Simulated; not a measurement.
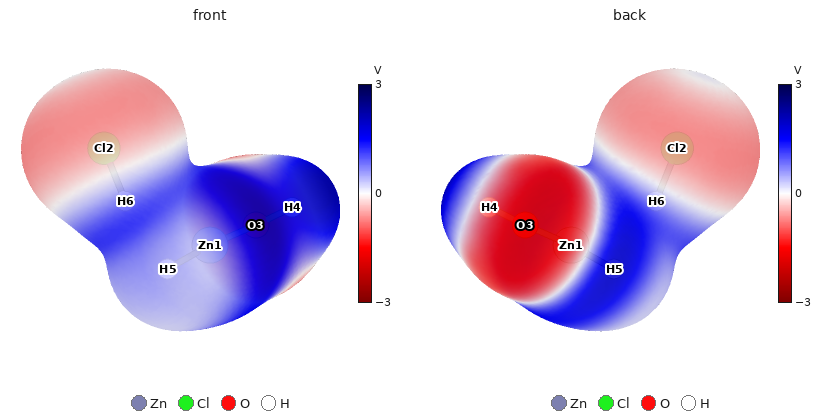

The picture shows: H2OZn···HCl. The electrostatic potential painted on the density surface at 0.002 e/bohr³, seen from the front and from behind; red is negative and blue positive.

Not at a stationary point (largest force 0.8 eV/Å).

All numbers below come from RKS LDA/def2-SVP.

```yaml
atoms:
  - { symbol: Zn, position_ang: [-0.9363, -0.1758, -0.5236] }
  - { symbol: Cl, position_ang: [0.0814, -0.1259, 2.7576] }
  - { symbol: O, position_ang: [0.3258, -0.0235, -1.7140] }
  - { symbol: H, position_ang: [0.6571, -0.8639, -2.0876] }
  - { symbol: H, position_ang: [-2.1314, -0.1729, 0.4707] }
  - { symbol: H, position_ang: [-0.9740, -0.1417, 1.9233] }
```

Q: Where is the surface potential most negative and most positive?

A: The most negative region (about −1.7 V) lies over O3, the most positive (about +2.2 V) over H4. O3 is a likely acceptor of a hydrogen bond.

Cost: the LDA/def2-SVP relaxation behind this (6 atoms in its input) took 18 s of wall time on one thread of Arm Neoverse V2, with a peak memory of 0.14 GiB. The host was shared with other jobs. The program was a development build.
